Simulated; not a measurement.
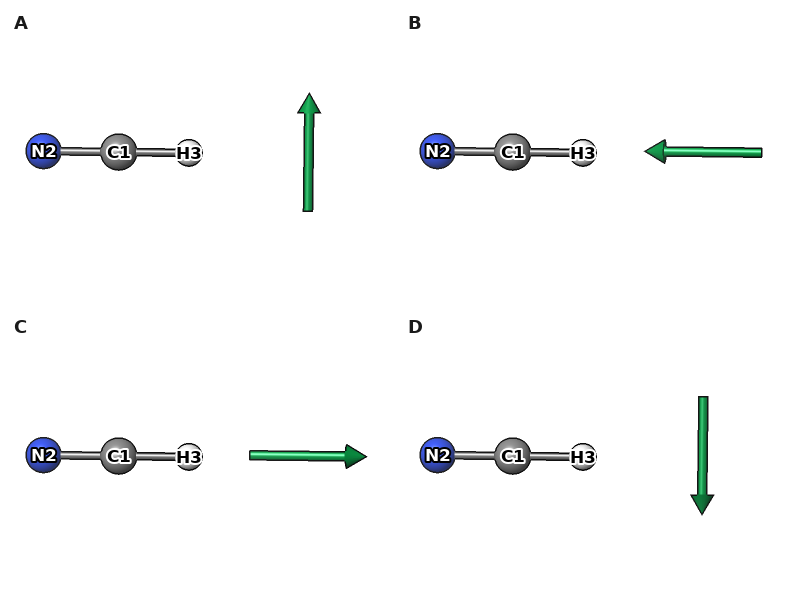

The same molecule four times, each with an arrow. Computed geometry: PBE0-D4/def2-TZVP optimisation. No frequency run is at hand to confirm it as a minimum. Method: RKS PBE0-D4/def2-TZVP.

### Which arrow points along the dipole moment, from the negative to the positive end?

C. The dipole moment is 3.03 D; it points from the side of N2 to the side of H3 (the outermost atoms at the two ends).

The PBE0-D4/def2-TZVP relaxation behind this (3 atoms in its input) needed 2.1 s of wall time on one NVIDIA H100 GPU, with 6 threads (processor not recorded). The GPU was shared, and the program was a development build.
